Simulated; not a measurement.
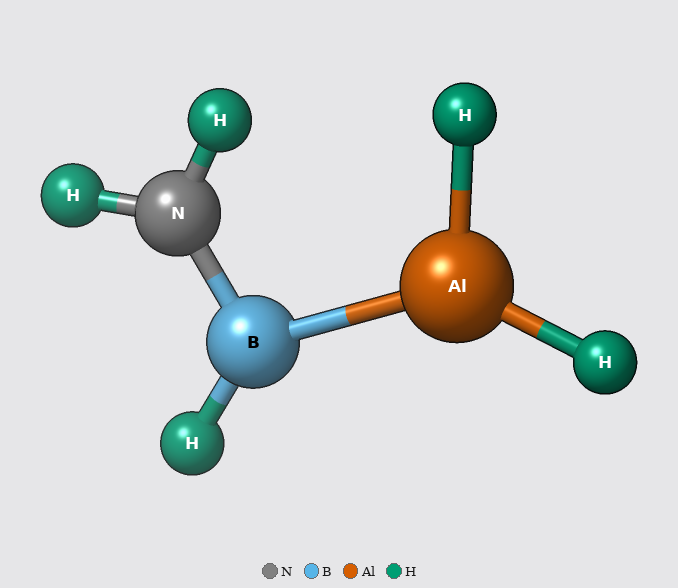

Geometry: atoms displaced at random (about 0.015 Å) from a stationary point of GFN2-xTB. Properties computed with RKS PBE0-D4/def2-TZVPP.

Give the LUMO energy (Kohn–Sham orbital) at this level.

Answer. −1.86 eV.

Give the HOMO energy (Kohn–Sham orbital) at this level.

Answer. −7.10 eV.

Give the dispersion correction at this level.

Answer. −9.0 kJ/mol.

Give the dipole moment at this level.

Answer. 2.24 D.

Cost: the PBE0-D4/def2-TZVPP run behind this (8 atoms in its input) needed 1.1 s on 4 threads (processor not recorded). The program was a development build.
